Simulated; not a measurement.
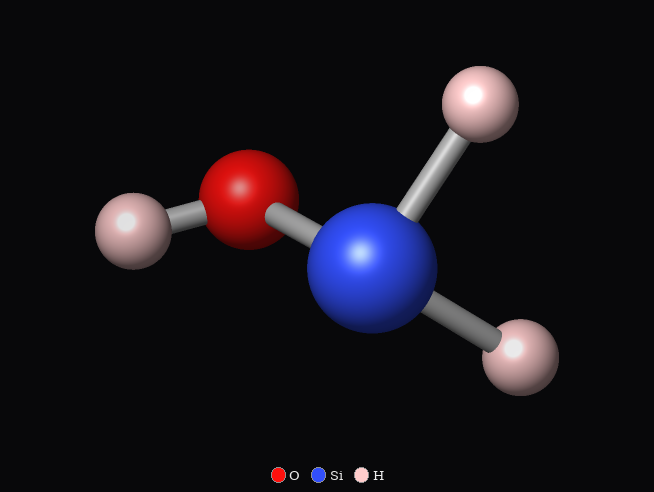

Charge −1, singlet. The geometry was computed by an optimisation with PBE0-D4/def2-TZVPD. No frequency run is at hand to confirm it as a minimum. Method: RHF-CCSD(T), frozen core/def2-TZVPPD.

Question: What is the T1 diagnostic?

Answer: 0.015.

Time and hardware: the CCSD(T)/def2-TZVPPD run behind this (5 atoms in its input) took 7 s on 2 threads of Arm Neoverse V2. The host was shared, and the program was a development build.
